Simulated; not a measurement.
# SrSe4S (built on the sites of a database entry of SrSO4): a soft mode frozen in, part 2 of 3

Which phase does SrSe4S (built on the sites of a database entry of SrSO4) fall into along its unstable mode, and how much energy does it gain?

DFT PBE, scalar-relativistic, plane waves, norm-conserving pseudopotentials.

So far. Step 4 (The mode frozen in, largest atomic shift 0.6 Å): The run ends at a pressure of -2.17 GPa, with forces up to 0.62 eV/Å. Step 5 (Energy along the mode, all amplitudes (two of the runs …): The lowest of the steps tried is the last one, at 0.6 Å, 140 meV/atom below the parent; the bottom of the well need not coincide with a step.

The structure was built from a prototype and need not be the compound's stable phase.

**6. Relaxing from the distorted cell**

Starting from the lowest point found, all atoms and the cell are let go, so that strain and other modes of the same symmetry can join in.

input.yaml reads:

```yaml
crystal:
  lattice:
    - [0.0, 4.7595965469, 4.7595965469]
    - [4.7595965469, 0.0, 4.7595965469]
    - [4.7595965469, 4.7595965469, 0.0]
  atoms:
    - { symbol: Sr, position: [0.5, 0.5, 0.5] }
    - { symbol: S, position: [0.0, 0.0, 0.0] }
    - { symbol: Se, position: [0.8628027836, 0.7736641215, 0.9519414458] }
    - { symbol: Se, position: [0.4115916491, 0.8628027836, 0.8628027836] }
    - { symbol: Se, position: [0.8628027836, 0.4115916491, 0.7736641215] }
    - { symbol: Se, position: [0.8628027836, 0.9519414458, 0.4115916491] }
kpoints:
  mp_grid: { grid: [8, 8, 8] }
hamiltonian:
  xc: pbe
  pseudopotentials: { kind: nc }
scf:
  occupations: { method: methfessel_paxton, width: 0.2 }
output:
  forces: true
  stress: true
  eigenvalues: true
relax:
  adjacent_minimum: "off"
  f_tol: 0.002
  max_steps: 120
  cell: { stress_tol: 0.03 }
```

Started as:

```sh
> dft run input.yaml --threads 8 --pin off --max-ram 14336MiB --backend cpu --events-out ev --progress --plain --runs-dir out
```

Numbers of over 12 decimals in the logs are rounded to 6 here.

The log of the run:

```text
[...]
Crystal: 6 atoms, lattice volume = 215.646 Å³
Basis set: ecut = 1170.089609 eV, 19603 PW (Γ), exchange–correlation on 160×160×160 points (8 copies of the dense FFT grid, shifted against one another)
Bands: 48, of which v1, the nominal top of the filled ones, is band 40 counted from 1 (39 counted from 0)
Symmetry: 3 space group operations
[...]
k-points: 90 of 512 (time reversal used)
[...]
SCF iter   1: F=—  HF=-14430.909111 eV  |F-HF|=—  |Δ(HF+E_count)|=         —  Δρ=3.93e-2  dr2=8.47e0  ethr=3.10e-3  ⟨swp⟩=8.5  Hψ=19635  notcnv=0
[...]
SCF iter  11: F=-14428.389612 eV  HF=-14428.389612 eV  |F-HF|=7.93e-9  |Δ(HF+E_count)|=   1.78e-7  S|Δr|=    0.00e0  Δρ=3.15e-6  dr2=3.29e-8  ethr=1.25e-10  ⟨swp⟩=18.3  Hψ=26612  notcnv=0
SCF 1 converged in 11 iterations: F = -14428.389612 eV  dr2 = 3.29e-8
relax step   1: F+E_penalty+E_count = -14428.38961229 eV  Δ(F+E_penalty+E_count) = +0.000e0 eV  max|allowed force component| = 3.594e-1 eV/Å  Δτ_max = 0.0000 Å  P = -2.175 GPa  Ω = 215.646 Å³  (11 SCF iters, dr2 threshold 1.00e-7 eV, accepted)
Crystal: 6 atoms, lattice volume = 200.114 Å³
Basis set: ecut = 1170.089609 eV, 18211 PW (Γ), exchange–correlation on 160×160×160 points (8 copies of the dense FFT grid, shifted against one another)
[...]
iter 1 solved again at ethr=3.63e-4 eV; its pass at ethr=3.10e-3 eV (dr2=2.90e-1 eV) is discarded
[...]
SCF iter   8: F=-14428.982375 eV  HF=-14428.982375 eV  |F-HF|=2.70e-7  |Δ(HF+E_count)|=   2.75e-6  S|Δr|=    0.00e0  Δρ=5.78e-6  dr2=1.43e-7  ethr=7.50e-10  ⟨swp⟩=12.1  Hψ=22305  notcnv=0
SCF 2 converged in 8 iterations: F = -14428.982375 eV  dr2 = 1.43e-7
relax step   2: F+E_penalty+E_count = -14428.98237537 eV  Δ(F+E_penalty+E_count) = -5.928e-1 eV  max|allowed force component| = 4.032e-1 eV/Å  Δτ_max = 0.1789 Å  P = -0.971 GPa  Ω = 200.114 Å³  energy of the carried Pulay correction = +5.719e-4 eV  (8 SCF iters, dr2 threshold 6.00e-7 eV, accepted)
Crystal: 6 atoms, lattice volume = 186.869 Å³
Basis set: ecut = 1170.089609 eV, 16935 PW (Γ), exchange–correlation on 160×160×160 points (8 copies of the dense FFT grid, shifted against one another)
[...]
SCF iter   8: F=-14429.281018 eV  HF=-14429.281018 eV  |F-HF|=2.04e-7  |Δ(HF+E_count)|=   1.92e-6  S|Δr|=    0.00e0  Δρ=4.91e-6  dr2=8.88e-8  ethr=7.50e-10  ⟨swp⟩=8.1  Hψ=19118  notcnv=0
SCF 3 converged in 8 iterations: F = -14429.281018 eV  dr2 = 8.88e-8
relax step   3: F+E_penalty+E_count = -14429.28101821 eV  Δ(F+E_penalty+E_count) = -2.986e-1 eV  max|allowed force component| = 6.166e-1 eV/Å  Δτ_max = 0.1949 Å  P = +1.776 GPa  Ω = 186.869 Å³  energy of the carried Pulay correction = +1.094e-3 eV  (8 SCF iters, dr2 threshold 6.00e-7 eV, accepted)
[... from here on, the SCF cycles and remarks between the steps are left out ...]
relax step   4: F+E_penalty+E_count = -14429.50567039 eV  Δ(F+E_penalty+E_count) = -2.247e-1 eV  max|allowed force component| = 3.034e-1 eV/Å  Δτ_max = 0.1939 Å  P = +0.483 GPa  Ω = 185.124 Å³  energy of the carried Pulay correction = +1.166e-3 eV  (7 SCF iters, dr2 threshold 6.00e-7 eV, accepted)
relax step   5: F+E_penalty+E_count = -14429.57231545 eV  Δ(F+E_penalty+E_count) = -6.665e-2 eV  max|allowed force component| = 1.740e-1 eV/Å  Δτ_max = 0.1950 Å  P = +1.340 GPa  Ω = 180.185 Å³  energy of the carried Pulay correction = +1.372e-3 eV  (7 SCF iters, dr2 threshold 6.00e-7 eV, accepted)
relax step   6: F+E_penalty+E_count = -14429.59755614 eV  Δ(F+E_penalty+E_count) = -2.524e-2 eV  max|allowed force component| = 1.292e-1 eV/Å  Δτ_max = 0.0404 Å  P = +0.459 GPa  Ω = 183.749 Å³  energy of the carried Pulay correction = +1.223e-3 eV  (6 SCF iters, dr2 threshold 6.00e-7 eV, accepted)
relax step   7: F+E_penalty+E_count = -14429.60286153 eV  Δ(F+E_penalty+E_count) = -5.305e-3 eV  max|allowed force component| = 1.208e-1 eV/Å  Δτ_max = 0.0556 Å  P = -0.064 GPa  Ω = 185.259 Å³  energy of the carried Pulay correction = +1.160e-3 eV  (6 SCF iters, dr2 threshold 6.00e-7 eV, accepted)
relax step   8: F+E_penalty+E_count = -14429.61368021 eV  Δ(F+E_penalty+E_count) = -1.082e-2 eV  max|allowed force component| = 1.880e-2 eV/Å  Δτ_max = 0.0352 Å  P = +0.123 GPa  Ω = 187.092 Å³  energy of the carried Pulay correction = +1.085e-3 eV  (6 SCF iters, dr2 threshold 6.00e-7 eV, accepted)
relax step   9: F+E_penalty+E_count = -14429.61469559 eV  Δ(F+E_penalty+E_count) = -1.015e-3 eV  max|allowed force component| = 7.584e-3 eV/Å  Δτ_max = 0.0231 Å  P = +0.053 GPa  Ω = 188.089 Å³  energy of the carried Pulay correction = +1.045e-3 eV  (7 SCF iters, dr2 threshold 5.18e-8 eV, accepted)
relax step  10: F+E_penalty+E_count = -14429.61477994 eV  Δ(F+E_penalty+E_count) = -8.435e-5 eV  max|allowed force component| = 4.720e-3 eV/Å  Δτ_max = 0.0040 Å  P = -0.003 GPa  Ω = 188.730 Å³  energy of the carried Pulay correction = +1.019e-3 eV  (6 SCF iters, dr2 threshold 9.69e-9 eV, accepted)
relax step  11: F+E_penalty+E_count = -14429.61478900 eV  Δ(F+E_penalty+E_count) = -9.060e-6 eV  max|allowed force component| = 8.265e-4 eV/Å  Δτ_max = 0.0011 Å  P = +0.001 GPa  Ω = 188.728 Å³  energy of the carried Pulay correction = +1.019e-3 eV  (6 SCF iters, dr2 threshold 1.39e-9 eV, accepted)
relax step  12: F+E_penalty+E_count = -14429.61659863 eV  Δ(F+E_penalty+E_count) = -1.810e-3 eV  max|allowed force component| = 8.599e-4 eV/Å  Δτ_max = 0.0000 Å  P = +0.049 GPa  Ω = 188.728 Å³  stress off target by 1.39e-1 GPa  SCF on the basis re-selected at this cell (its energy is not comparable with the rows above)  (6 SCF iters)
relax step  13: F+E_penalty+E_count = -14429.61688428 eV  Δ(F+E_penalty+E_count) = -2.856e-4 eV  max|allowed force component| = 3.211e-3 eV/Å  Δτ_max = 0.0078 Å  P = +0.000 GPa  Ω = 189.364 Å³  energy of the carried Pulay correction = -2.673e-5 eV  (6 SCF iters, dr2 threshold 4.86e-8 eV, accepted)
relax step  14: F+E_penalty+E_count = -14429.61689132 eV  Δ(F+E_penalty+E_count) = -7.047e-6 eV  max|allowed force component| = 2.794e-3 eV/Å  Δτ_max = 0.0057 Å  P = +0.013 GPa  Ω = 189.531 Å³  energy of the carried Pulay correction = -3.373e-5 eV  (7 SCF iters, dr2 threshold 6.44e-10 eV, accepted)
relax step  15: F+E_penalty+E_count = -14429.61689664 eV  Δ(F+E_penalty+E_count) = -5.321e-6 eV  max|allowed force component| = 5.512e-4 eV/Å  Δτ_max = 0.0017 Å  P = +0.000 GPa  Ω = 189.546 Å³  energy of the carried Pulay correction = -3.433e-5 eV  (6 SCF iters, dr2 threshold 4.88e-10 eV, accepted)
[...]
SCF iter   6: F=-14429.616932 eV  HF=-14429.616932 eV  |F-HF|=9.09e-12  |Δ(HF+E_count)|=  1.82e-12  S|Δr|=    0.00e0  Δρ=1.13e-7  dr2=6.38e-12  ethr=1.00e-12  ⟨swp⟩=6.3  Hψ=20848  notcnv=0
SCF 16 converged in 6 iterations: F = -14429.616932 eV  dr2 = 6.38e-12
relax step  16: F+E_penalty+E_count = -14429.61693225 eV  Δ(F+E_penalty+E_count) = -3.561e-5 eV  max|allowed force component| = 5.524e-4 eV/Å  Δτ_max = 0.0000 Å  P = +0.001 GPa  Ω = 189.546 Å³  stress off target by 1.09e-3 GPa  SCF on the basis re-selected at this cell (its energy is not comparable with the rows above)  (6 SCF iters)
[...]
SCF converged after 6 iterations
[...]
Free energy (F): -14429.616932 eV
[...]
Internal energy: -14429.618153 eV  (E = F + TS)
E sigma→0 (E₀):  -14429.617237 eV
Entropy (-TS):   0.001221 eV (0.203 meV/atom)
Fermi energy:    6.444732 eV
Step filling:    the computed levels leave a gap of 0.6011 eV = 3.0 smearing widths at the electron count; against every level under it full and every level over it empty, smearing changes F+E_penalty+E_count by +0.184 meV and its σ→0 estimate by -0.121 meV
[...]
--- Forces (eV/Å), atoms counted from 1 ---
  atom   1  Sr     0.00006112    -0.00006112    -0.00006112
  atom   2  S      0.00005583    -0.00005583    -0.00005583
  atom   3  Se    -0.00055256    -0.00016473    -0.00027358
  atom   4  Se    -0.00000337     0.00000337     0.00000337
  atom   5  Se     0.00016473    -0.00027358     0.00055256
  atom   6  Se     0.00027358     0.00055256    -0.00016473
  max |Σ_I F_I| component: 6.71e-7 eV/Å
--- Stress (GPa, compression-positive) ---
        0.000827       0.000260       0.000260
        0.000260       0.000827      -0.000260
        0.000260      -0.000260       0.000827
  P = ⅓ Tr σ = 0.0008 GPa (0.008 kbar)
--- Band table (eV; the first three rows and the last of 90) ---
  k-point 0: bands = [... 36 lower, 5.2472, 5.2472, 6.1674, 6.1674, 7.0134, 8.0860, 8.2904, 8.2904, ... 4 higher]
  k-point 1: bands = [... 36 lower, 5.0177, 5.2532, 5.6361, 6.0090, 7.4083, 8.0827, 8.2978, 8.4514, ... 4 higher]
  k-point 2: bands = [... 36 lower, 4.4180, 4.9881, 5.3694, 5.6995, 7.5003, 8.0496, 8.3216, 8.8053, ... 4 higher]
  k-point 89: bands = [... 36 lower, 4.7382, 4.7382, 6.0398, 6.0398, 7.1033, 8.3503, 8.3503, 8.3814, ... 4 higher]
--- Relaxed structure (14 steps of the walk, 14 accepted, 2 SCFs on fresh bases) ---
  F+E_penalty+E_count = -14429.61693225 eV   max|allowed force component| = 5.524e-4 eV/Å   (the final SCF, on the basis selected at the relaxed cell)
  cell:  # Å, volume = 189.5465 Å³
    - [-0.534489, 4.841568, 4.841568]
    - [4.307079, 0.0, 4.307079]
    - [4.307079, 4.307079, 5.551115123125783e-17]
  atoms:
    - { symbol: Sr, position: [0.391420, 0.536193, 0.536193] }
    - { symbol: S, position: [-0.00375681, 0.00125227, 0.00125227] }
    - { symbol: Se, position: [0.913650, 0.669096, 0.954863] }
    - { symbol: Se, position: [0.371388, 0.876204, 0.876204] }
    - { symbol: Se, position: [0.913650, 0.462392, 0.669096] }
    - { symbol: Se, position: [0.913650, 0.954863, 0.462392] }
```

Elapsed: 3.5 min, on 8 threads of AMD EPYC 9R45 (Zen 5), shared host; peak memory 3.7 GiB; 27 min of CPU time.

The steps of the relaxation:

| step | energy less that of the first step (eV) | largest force component (eV/Å) | pressure (GPa) | volume (Å³) |
| --- | --- | --- | --- | --- |
| 1 | 0.0000 | 0.3594 | -2.17 | 215.65 |
| 2 | -0.5928 | 0.4032 | -0.97 | 200.11 |
| 3 | -0.8914 | 0.6166 | 1.78 | 186.87 |
| 4 | -1.1161 | 0.3034 | 0.48 | 185.12 |
| 5 | -1.1827 | 0.1740 | 1.34 | 180.19 |
| 6 | -1.2079 | 0.1292 | 0.46 | 183.75 |
| 7 | -1.2132 | 0.1208 | -0.06 | 185.26 |
| 8 | -1.2241 | 0.0188 | 0.12 | 187.09 |
| 9 | -1.2251 | 0.0076 | 0.05 | 188.09 |
| 10 | -1.2252 | 0.0047 | 0.00 | 188.73 |
| 11 | -1.2252 | 0.0008 | 0.00 | 188.73 |
| 12* | -1.2270 | 0.0009 | 0.05 | 188.73 |
| 13 | -1.2273 | 0.0032 | 0.00 | 189.36 |
| 14 | -1.2273 | 0.0028 | 0.01 | 189.53 |
| 15 | -1.2273 | 0.0006 | 0.00 | 189.55 |
| 16* | -1.2273 | 0.0006 | 0.00 | 189.55 |

Relaxation steps marked * repeat the geometry before them on a plane-wave basis chosen anew for their cell, so energy and pressure can jump there.

The run keeps the 3 symmetry operations that it works with, so distortions that break them were not tested.

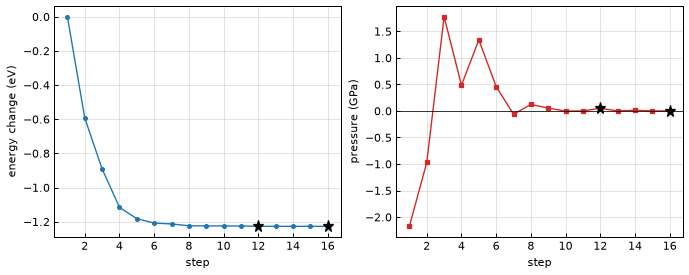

Energy and pressure along the relaxation. Stars mark steps on a basis chosen anew.

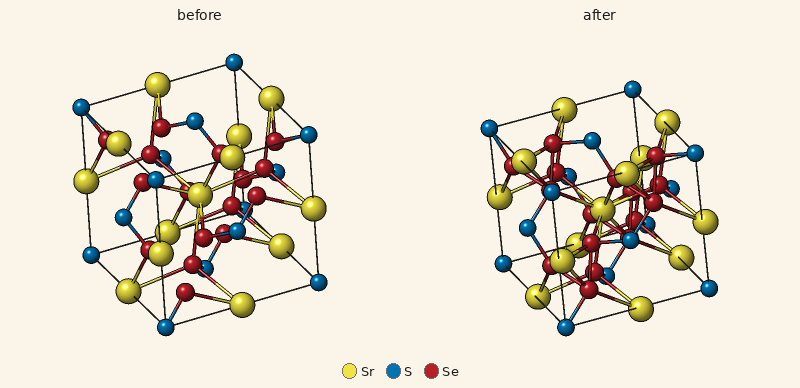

Before and after, at one scale. Bonds to atoms that aren't drawn are left out.

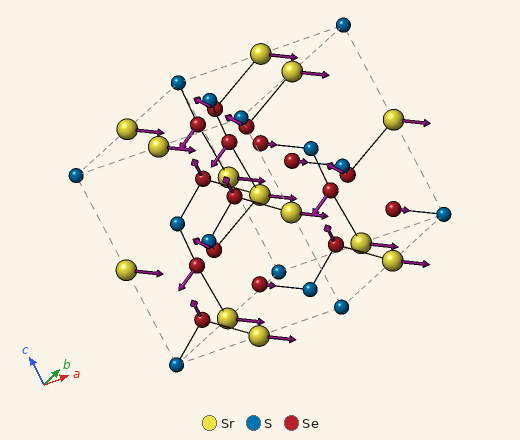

Displacements in the relaxation, exaggerated, measured against the changing cell; the longest in the cell stands for 0.64 Å. Bonds to atoms that aren't drawn are left out. Some periodic images of atoms are drawn too.

| conventional cell, symmetrised | before | after | change |
| --- | --- | --- | --- |
| a (Å) | 6.731 | 6.091 | -9.5 % |
| b (Å) | 6.731 | 6.091 | -9.5 % |
| c (Å) | 16.488 | 17.697 | +7.3 % |
| volume (Å³/atom) | 35.94 | 31.59 | -12.1 % |

The atoms that moved most (Å, as changes of fractional coordinates times the final cell):

| atom | dx | dy | dz | length |
| --- | --- | --- | --- | --- |
| Sr1 | 0.370 | -0.370 | -0.370 | 0.641 |
| Se3 | -0.465 | 0.259 | -0.204 | 0.570 |
| Se6 | 0.204 | 0.465 | 0.259 | 0.570 |
| Se5 | -0.259 | -0.204 | 0.465 | 0.570 |
| Se4 | 0.137 | -0.137 | -0.137 | 0.237 |
| S2 | 0.013 | -0.013 | -0.013 | 0.022 |

Numbers from this step:

```yaml
pressure: 8.27e-4 GPa
volume_per_atom: 31.59 Å³
gap_on_the_k_mesh: 0.6011 eV
```

The distorted start has space group R3; the relaxation ends in R3.

**7. The new phase in its own primitive cell**

The relaxed structure is symmetrised, reduced to its primitive cell and relaxed tightly, as its phonons need.

input.yaml reads:

```yaml
crystal:
  lattice:
    - [3.0455649819, 1.7583577621, 5.8991491094]
    - [-3.0455649819, 1.7583577621, 5.8991491094]
    - [0.0, -3.5167155243, 5.8991491094]
  atoms:
    - { symbol: Sr, position: [0.5361934992, 0.5361934992, 0.5361934992] }
    - { symbol: S, position: [0.0012522711, 0.0012522711, 0.0012522711] }
    - { symbol: Se, position: [0.9548626333, 0.6690959941, 0.4623916928] }
    - { symbol: Se, position: [0.8762039096, 0.8762039096, 0.8762039096] }
    - { symbol: Se, position: [0.6690959941, 0.4623916928, 0.9548626333] }
    - { symbol: Se, position: [0.4623916928, 0.9548626333, 0.6690959941] }
kpoints:
  mp_grid: { grid: [6, 6, 6] }
hamiltonian:
  xc: pbe
  pseudopotentials: { kind: nc }
scf:
  occupations: { method: fixed }
output:
  forces: true
  stress: true
  eigenvalues: true
relax:
  adjacent_minimum: "off"
  f_tol: 0.001
  max_steps: 60
  cell: { stress_tol: 0.01 }
```

The log of the run:

```text
[...]
Crystal: 6 atoms, lattice volume = 189.546 Å³
Basis set: ecut = 1170.089609 eV, 17175 PW (Γ), exchange–correlation on 160×160×160 points (8 copies of the dense FFT grid, shifted against one another)
Bands: 48, of which v1, the nominal top of the filled ones, is band 40 counted from 1 (39 counted from 0)
Symmetry: 3 space group operations
[...]
- [3.045638, 1.758400, 5.899413]
    - [-3.045638, 1.758400, 5.899413]
    - [0, -3.516800, 5.899413]
  atoms:
    - { symbol: Sr, position: [0.536203, 0.536203, 0.536203] }
    - { symbol: S, position: [0.00123519, 0.00123519, 0.00123519] }
    - { symbol: Se, position: [0.954852, 0.669083, 0.462430] }
    - { symbol: Se, position: [0.876197, 0.876197, 0.876197] }
    - { symbol: Se, position: [0.669083, 0.462430, 0.954852] }
    - { symbol: Se, position: [0.462430, 0.954852, 0.669083] }
[key lines of the parts left out:]
SCF converged after 6 iterations
Free energy (F): -14429.615709 eV
Fermi energy:    6.196594 eV
P = ⅓ Tr σ = 0.0005 GPa (0.005 kbar)
```

The job ended after 25 s (8 threads; peak memory 2.5 GiB; 3.1 min of CPU time).

Little changed from the start: no atom moved by 0.005 Å and no cell edge by 0.1 %.

Numbers from this step:

| Property | Result |
| --- | --- |
| pressure | 4.64e-4 GPa |
| gap on the k-mesh | 0.6046 eV |
| direct gap on mesh | 0.8456 eV |

The largest force component left is 0.78 meV/Å and the pressure is 0.000 GPa, within the tolerances set. The cell now holds 31.59 Å³/atom.

(Part 2 of 3 ends here.)

[Logs are printed without paths, hosts, clocks, repeated set-up lines and the standing remarks that a program may print on its own settings, such as how far it seeks lower states.]

[Hosts, paths, dates, database ids (printed as entryN), source tags and the programs' standing remarks are cut or masked in the printed files.]
